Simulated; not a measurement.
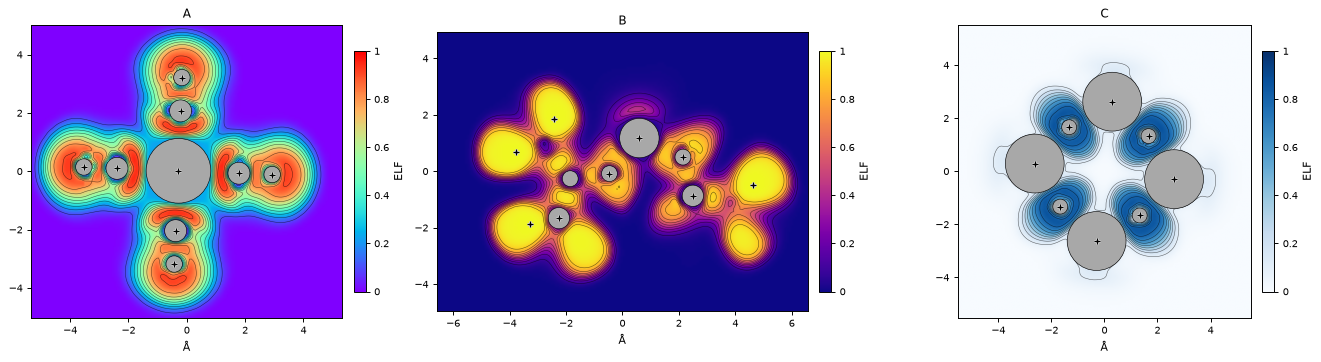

The ELF of 3 systems, each on a plane through atoms (crosses mark nuclei in the plane; grey discs cover the cores).

Method: UKS PBE0-D4/def2-TZVP.

System 1: C7H6MoO5Se (Mo(SeMe2)(CO)5) (charge +1, doublet), the plane of atoms C13, Mo1 and C19. Geometry: r2SCAN-D4/def2-SVP; core potentials replace the inner electrons of Mo.

```xyz
20

Mo    0.7259   -0.0303   -1.1171
Se    0.2609    0.0104    1.4469
C    -0.9270   -1.4387    1.9798
C    -0.8549    1.5279    1.9442
H    -1.8809   -1.3551    1.4408
H    -1.0812   -1.3653    3.0648
H    -0.4219   -2.3822    1.7350
H    -1.8125    1.4774    1.4079
H    -1.0109    1.4888    3.0308
H    -0.3052    2.4396    1.6762
C     0.7078   -0.0552   -3.1643
O     0.6724   -0.0684   -4.3045
C     2.8355   -0.0908   -1.1282
O     3.9712   -0.1242   -1.1793
C    -1.3488    0.0271   -1.2441
O    -2.4889    0.0594   -1.2817
C     0.7954    2.0250   -1.1123
O     0.8287    3.1683   -1.1022
C     0.6819   -2.0855   -1.0647
O     0.6525   -3.2284   -1.0282
```

System 2: C8H20O2Si (SiMe2(OiPr)2) (charge +1, doublet), the plane of atoms Si1, O21 and C22. Geometry: r2SCAN-D4/def2-SVP.

```xyz
31

Si    0.7778   -0.5604    0.5132
C     0.7926   -0.9754    2.3445
H     1.2175   -1.9791    2.4912
H    -0.2359   -0.9439    2.7340
H     1.4157   -0.2253    2.8574
C     2.4739   -0.6391   -0.2895
H     2.8550   -1.6670   -0.1963
H     3.1391    0.0635    0.2352
H     2.3931   -0.3604   -1.3501
O    -0.0211    0.8471    0.1830
C    -0.0520    2.1516    0.7940
C    -0.9605    3.0311   -0.0358
C     1.3603    2.6990    0.9554
H    -0.4959    2.0104    1.8035
H    -0.5356    3.1839   -1.0408
H    -1.0773    4.0132    0.4445
H    -1.9571    2.5775   -0.1402
H     1.9815    2.0585    1.6030
H     1.8463    2.7958   -0.0288
H     1.3215    3.6948    1.4207
O    -0.1111   -1.7949   -0.2112
C    -1.3493   -1.6933   -0.8888
C    -2.0380   -3.0344   -0.8858
C    -1.0741   -1.1485   -2.3146
H    -1.9498   -0.9047   -0.3800
H    -1.4325   -3.7879   -1.4135
H    -3.0121   -2.9567   -1.3902
H    -2.2002   -3.3818    0.1450
H    -0.6101   -0.1532   -2.2743
H    -0.4211   -1.8521   -2.8511
H    -2.0406   -1.0683   -2.8338
```

System 3: Mo4O12 (charge +1, doublet), the plane of atoms Mo2, O16 and Mo13. Geometry: PBE-D4/def2-SVP; core potentials replace the inner electrons of Mo.

```yaml
atoms:
  - { symbol: O, position_ang: [3.4164, -0.9099, -1.6524] }
  - { symbol: Mo, position_ang: [1.7429, -1.1740, -1.6019] }
  - { symbol: O, position_ang: [1.4113, -2.3418, -2.7847] }
  - { symbol: O, position_ang: [1.1954, -1.7577, 0.1065] }
  - { symbol: Mo, position_ang: [0.3528, -1.9145, 1.7869] }
  - { symbol: O, position_ang: [1.4901, -1.9408, 3.0436] }
  - { symbol: O, position_ang: [-0.5163, -3.3651, 1.9043] }
  - { symbol: O, position_ang: [-0.7899, -0.4206, 1.9312] }
  - { symbol: Mo, position_ang: [-1.7431, 1.1738, 1.6018] }
  - { symbol: O, position_ang: [-3.4166, 0.9096, 1.6521] }
  - { symbol: O, position_ang: [-1.4117, 2.3416, 2.7846] }
  - { symbol: O, position_ang: [-1.1956, 1.7576, -0.1066] }
  - { symbol: Mo, position_ang: [-0.3526, 1.9146, -1.7868] }
  - { symbol: O, position_ang: [-1.4896, 1.9416, -3.0437] }
  - { symbol: O, position_ang: [0.5169, 3.3650, -1.9036] }
  - { symbol: O, position_ang: [0.7898, 0.4205, -1.9313] }
```

**Match each panel to its system.**

Panel A is system 1, C7H6MoO5Se: the plane holds Mo, C and O. C–O (1.14 Å): the ELF peaks at about 0.85 between the atoms (a short, multiple covalent bond). Panel B is system 2, C8H20O2Si: the plane holds Si, O, C and H. C–O (1.42 Å): the ELF peaks at about 0.85 between the atoms (a polar covalent bond). Panel C is system 3, Mo4O12: the plane holds Mo and O. Mo–O (1.89 Å): the ELF peaks at about 0.80 in the valence shell of O, 0.5 Å from its nucleus, and drops to about 0.25 between the two atoms.

Cost: 3 timed runs behind this (PBE0-D4/def2-TZVP single point; inputs of 16 to 31 atoms) took 7.5 to 13 s of wall time each, on one NVIDIA H100 GPU, with 2 threads of AMD EPYC 7R13. Launch command of the longest: `dft run in.yaml --threads 2 --pin off --events-out ev --progress --plain --max-ram 31744MiB --backend cuda --devices 0, --max-vram 18GiB`. The hosts and some GPUs were shared with other jobs. The program was a development build.
